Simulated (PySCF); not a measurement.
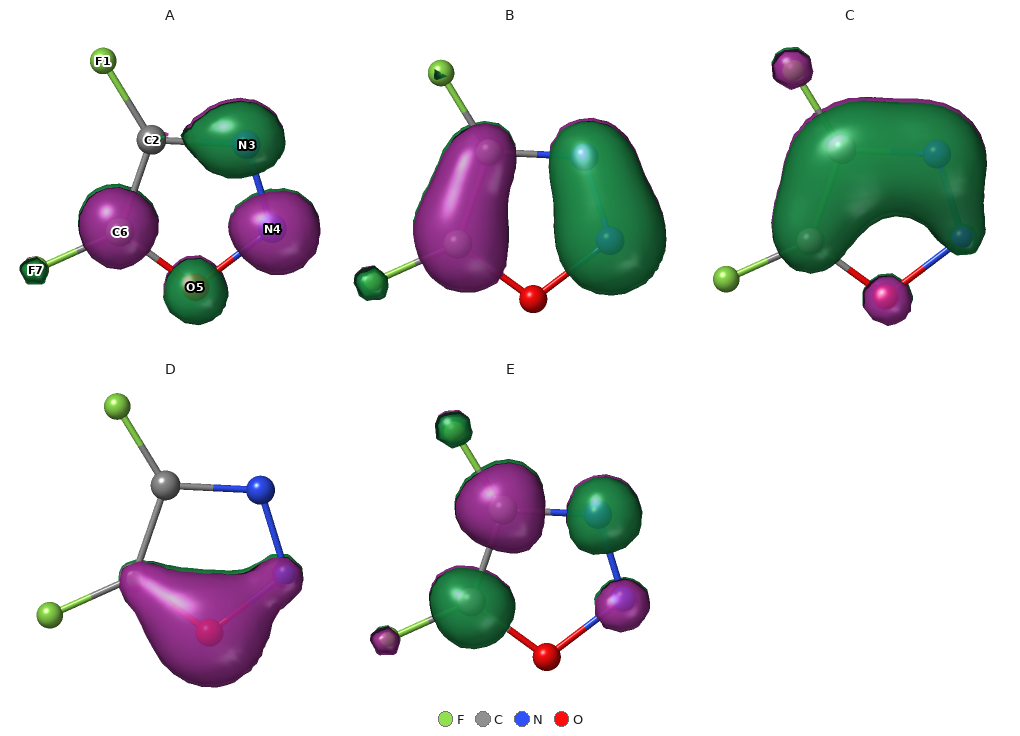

*C2F2N2O, SMILES `Fc1nnoc1F`. Natural orbitals of the π active space, CASSCF(6,5), singlet state, in random order.*

Computed with PySCF, cc-pVDZ basis, geometry: GFN2-xTB. No frequency check shows the geometry to be a minimum.

> Which orbitals are strongly, which singly and which weakly occupied?

Strongly: D (1.99), C (1.95), B (1.90). Weakly: A (0.10), E (0.06). Broadly, orbitals with more nodes between bonded atoms hold fewer electrons.

> How multiconfigurational is the state?

The leading determinant weighs 0.92; the effective number of unpaired electrons, Σ n²(2−n)², is 0.10; the most occupied of the weakly occupied orbitals holds 0.10 e, as in an ordinary closed-shell π system. The active space lowers the energy by 1.71 eV against Hartree–Fock.

> Where does the lowest triplet lie relative to the singlet, at this geometry and within this active space?

4.61 eV above it by strongly contracted NEVPT2 (+4.12 eV by CASSCF); a small basis tends to put such gaps a few tenths of an eV too high. This is a vertical energy for π states alone; a state that uses lone pairs or σ orbitals may lie lower.

Time and hardware: the PySCF run behind this (7 atoms in its input) took 2.5 min of wall time on one thread of Arm Neoverse V2. The host was shared with other jobs.
